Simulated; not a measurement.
Geometry relaxation, with input and output: GeCl₄ (charge −1)

The run: geometry relaxation of GeCl₄, charge −1, multiplicity 2. Method and program: B3LYP/def2-SVP, UKS.

The geometry comes from this level: PBE0-D4/def2-TZVP. Figures and captions count atoms from 1; the log counts them from 0 in places.

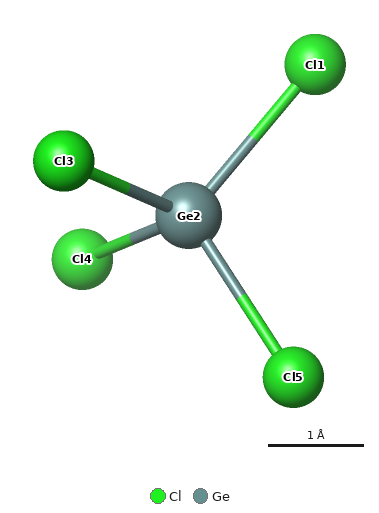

Figure 1. The input geometry (ball-and-stick view, seen at a tilt; atoms are numbered from 1 in the order of the input). Sticks mark near contacts. Bond lengths as drawn: Cl–Ge 2.12 Å.

The input:
```yaml
crystal:
  periodic: [false, false, false]
  atoms:
    - {symbol: Cl, position_ang: [-0.989190, -0.081580, 1.868640]}
    - {symbol: Ge, position_ang: [0.000090, -0.000040, 0.000100]}
    - {symbol: Cl, position_ang: [1.631480, -1.347370, 0.005960]}
    - {symbol: Cl, position_ang: [-1.351400, -0.535660, -1.537220]}
    - {symbol: Cl, position_ang: [0.709020, 1.964660, -0.337480]}
basis:
  gaussian:
    orbitals: def2-SVP
total_charge: -1
magnetization:
  spin_polarized: true
  initial_magnetization: 1
hamiltonian:
  xc: {name: B3LYP}
relax: {}
```

Machine: 1 thread of Intel Xeon @ 2.50GHz (Skylake/Cascade Lake), 32 GiB of memory available, shared host.

Run as:
```bash
dft run in.yaml --threads 1 --pin off --max-ram 3480MiB --events-out events.jsonl --progress --plain --runs-dir runs
```

What the program printed:
```
The last accepted step is kept in runs//last_step.txt (removed where the run ends without a failure and the disk answers)
Functional definition: B3LYP
  name "B3LYP"
  parameter a0 = 0.2
  parameter ax = 0.72
  parameter ac = 0.81
  exchange = (1 - a0 - ax)*slater_x + ax*b88_x + a0*exact_x
  correlation = (1 - ac)*vwn_rpa_c + ac*lyp_c
1009 factors; integrals over basis functions are off by at most 3.4e-4 eV
mean field evaluation 1: about -106592.2863 eV, gradient 1.5e1 eV
mean field evaluation 2: about -106591.4360 eV, gradient 2.2e1 eV
mean field evaluation 4: about -106593.1119 eV, gradient 4.6e-1 eV
mean field evaluation 8: about -106593.1202 eV, gradient 1.5e-2 eV
mean field -106593.12018723 eV, -3917.2249154687 hartree, gradient 5.0e-5 eV, S^2 0.751185; 0 other end points of the search recorded, 0 dependent functions left out
the calculation of the forces begins
reference -106593.12040837 eV, -3917.2249235956 hartree; 51, 50 occupied and 53, 54 virtual orbitals, 1009 factors
relax step   1: F+E_penalty+E_count = -106593.12018723 eV  Δ(F+E_penalty+E_count) = +0.000e0 eV  max|allowed force component| = 3.982e0 eV/Å  Δτ_max = 0.0000 Å  (25 SCF iters, accepted)
these checks for a lower state are left out or cut short: starts, cluster_reference, orbital_swaps, neighbouring_geometries, increment
1009 factors; integrals over basis functions are off by at most 4.3e-4 eV
mean field evaluation 16: about -106594.8245 eV, gradient 5.8e-1 eV
mean field -106594.83166104 eV, -3917.2878109713 hartree, gradient 5.7e-5 eV, S^2 0.752273; 0 other end points of the search recorded, 0 dependent functions left out
the calculation of the forces begins
reference -106594.83189430 eV, -3917.2878195433 hartree; 51, 50 occupied and 53, 54 virtual orbitals, 1009 factors
relax step   2: F+E_penalty+E_count = -106594.83166104 eV  Δ(F+E_penalty+E_count) = -1.711e0 eV  max|allowed force component| = 5.302e-1 eV/Å  Δτ_max = 0.1950 Å  (30 SCF iters, accepted)
these checks for a lower state are left out or cut short: starts, cluster_reference, orbital_swaps, neighbouring_geometries, increment
1009 factors; integrals over basis functions are off by at most 4.4e-4 eV
mean field -106594.88402766 eV, -3917.2897354089 hartree, gradient 6.1e-5 eV, S^2 0.752650; 0 other end points of the search recorded, 0 dependent functions left out
the calculation of the forces begins
reference -106594.88426322 eV, -3917.2897440656 hartree; 51, 50 occupied and 53, 54 virtual orbitals, 1009 factors
relax step   3: F+E_penalty+E_count = -106594.88402766 eV  Δ(F+E_penalty+E_count) = -5.237e-2 eV  max|allowed force component| = 1.214e-1 eV/Å  Δτ_max = 0.0380 Å  (28 SCF iters, accepted)
these checks for a lower state are left out or cut short: starts, cluster_reference, orbital_swaps, neighbouring_geometries, increment
1009 factors; integrals over basis functions are off by at most 4.5e-4 eV
mean field -106594.88728091 eV, -3917.2898549640 hartree, gradient 6.5e-5 eV, S^2 0.752788; 0 other end points of the search recorded, 0 dependent functions left out
the calculation of the forces begins
reference -106594.88751723 eV, -3917.2898636483 hartree; 51, 50 occupied and 53, 54 virtual orbitals, 1009 factors
relax step   4: F+E_penalty+E_count = -106594.88728091 eV  Δ(F+E_penalty+E_count) = -3.253e-3 eV  max|allowed force component| = 3.579e-3 eV/Å  Δτ_max = 0.0122 Å  (29 SCF iters, accepted)
1009 factors; integrals over basis functions are off by at most 4.5e-4 eV
mean field evaluation 32: about -106594.8873 eV, gradient 6.5e-5 eV
```

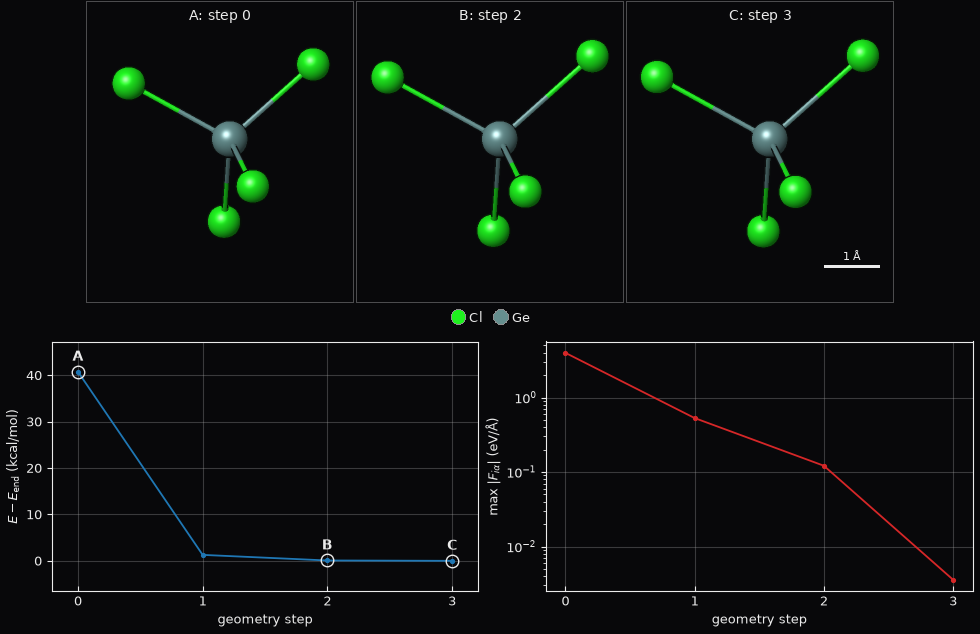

Figure 2. Frames of the relaxation (ball-and-stick view, seen at a tilt) above the curves, on which the letters mark them (the first geometry is step 0 here and step 1 in the log).

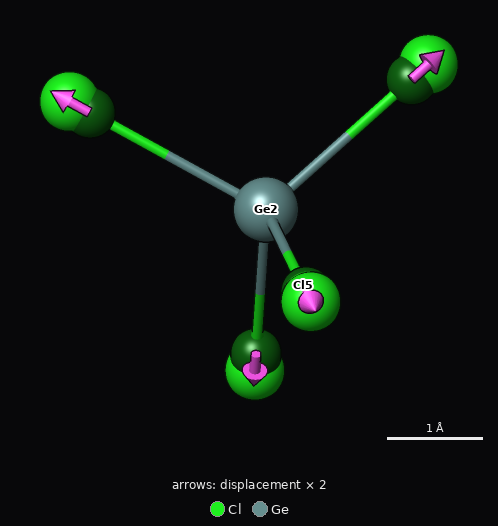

Figure 3. Start (faint) and end (solid) with the displacements as pink arrows, magnified 2 times (ball-and-stick view, seen at a tilt). The two geometries are laid on each other by the best rigid fit. Over 3 geometry steps the energy falls by 40.8 kcal/mol. Largest force component: 4 eV/Å at the start, 0.0036 eV/Å at the end. The largest moves after the best rigid fit, 0.25 Å, are those of Cl1, Cl3, Cl4 and Cl5. Ge stays in place. Among the contacts that change: Cl1–Ge2 2.116 → 2.361 Å. (Atoms are counted from 1 in the order of the input.)

```
mean field -106594.88728091 eV, -3917.2898549640 hartree, gradient 6.5e-5 eV, S^2 0.752788; 1 other end points of the search recorded, 0 dependent functions left out
the calculation of the forces begins
reference -106594.88751723 eV, -3917.2898636483 hartree; 51, 50 occupied and 53, 54 virtual orbitals, 1009 factors
Total energy: -106594.88751723 eV, -3917.2898636483 hartree
Atom 0 at    -1.103774    -0.091025     2.085118 Å, force    -0.001778    -0.000155     0.003388 eV/Å
Atom 1 at     0.000064    -0.000050     0.000083 Å, force     0.000004    -0.000004     0.000005 eV/Å
Atom 2 at     1.820489    -1.503466     0.006654 Å, force     0.002942    -0.002429     0.000023 eV/Å
Atom 3 at    -1.507916    -0.597687    -1.715276 Å, force    -0.002473    -0.000991    -0.002812 eV/Å
Atom 4 at     0.791137     2.192239    -0.376579 Å, force     0.001304     0.003579    -0.000604 eV/Å
Dipole moment:    -0.000027     0.000022    -0.000035 e Å
```

Trajectory as extended XYZ (Å, eV, eV/Å), 4 frames, from step=1 to step=4:
```
5
Properties=species:S:1:pos:R:3:forces:R:3 step=1 energy=-106593.12019
Cl   -0.9892   -0.0816    1.8686   -2.0050  -0.1652   3.7869
Ge    0.0001    0.0000    0.0001   -0.0002  -0.0008   0.0003
Cl    1.6315   -1.3474    0.0060    3.3067  -2.7308   0.0118
Cl   -1.3514   -0.5357   -1.5372   -2.7381  -1.0850  -3.1147
Cl    0.7090    1.9647   -0.3375    1.4367   3.9819  -0.6843
5
Properties=species:S:1:pos:R:3:forces:R:3 step=2 energy=-106594.83166
Cl   -1.0804   -0.0891    2.0408   -0.2670  -0.0220   0.5044
Ge    0.0001   -0.0001    0.0001   -0.0002   0.0001  -0.0002
Cl    1.7818   -1.4715    0.0065    0.4405  -0.3638   0.0016
Cl   -1.4759   -0.5850   -1.6788   -0.3646  -0.1445  -0.4147
Cl    0.7743    2.1457   -0.3686    0.1913   0.5302  -0.0911
5
Properties=species:S:1:pos:R:3:forces:R:3 step=3 energy=-106594.88403
Cl   -1.0981   -0.0905    2.0743   -0.0611  -0.0050   0.1155
Ge    0.0001   -0.0001    0.0001   -0.0001   0.0000  -0.0001
Cl    1.8111   -1.4957    0.0066    0.1008  -0.0833   0.0004
Cl   -1.5001   -0.5946   -1.7064   -0.0834  -0.0331  -0.0949
Cl    0.7870    2.1809   -0.3746    0.0438   0.1214  -0.0208
5
Properties=species:S:1:pos:R:3:forces:R:3 step=4 energy=-106594.88728
Cl   -1.1038   -0.0910    2.0851   -0.0018  -0.0002   0.0034
Ge    0.0001   -0.0001    0.0001    0.0000   0.0000   0.0000
Cl    1.8205   -1.5035    0.0067    0.0029  -0.0024   0.0000
Cl   -1.5079   -0.5977   -1.7153   -0.0025  -0.0010  -0.0028
Cl    0.7911    2.1922   -0.3766    0.0013   0.0036  -0.0006
```

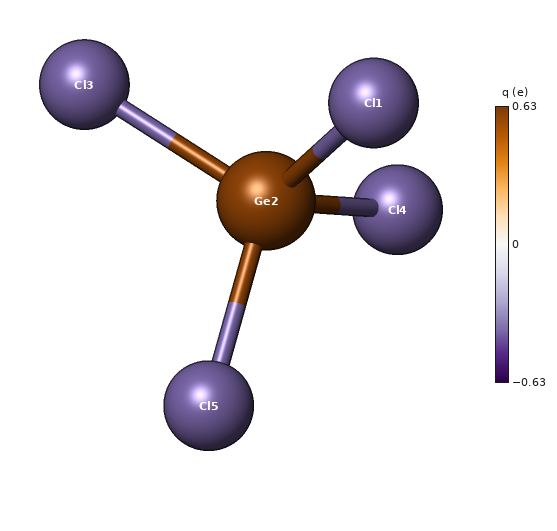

Figure 4. Mulliken charges, as the colour of each atom (ball-and-stick view, seen at a tilt; atoms are numbered from 1 in the order of the input). By element: Cl −0.40 and Ge +0.60 e.

Key numbers:

- outcome: converged
- total energy: −3917.289864 hartree
- basis functions: 104
- largest force: 0.004 eV/Å
- ⟨S²⟩: 0.753
- SCF solution under orbital rotations: stable
- wall time: 44 s
- peak memory: 0.42 GiB
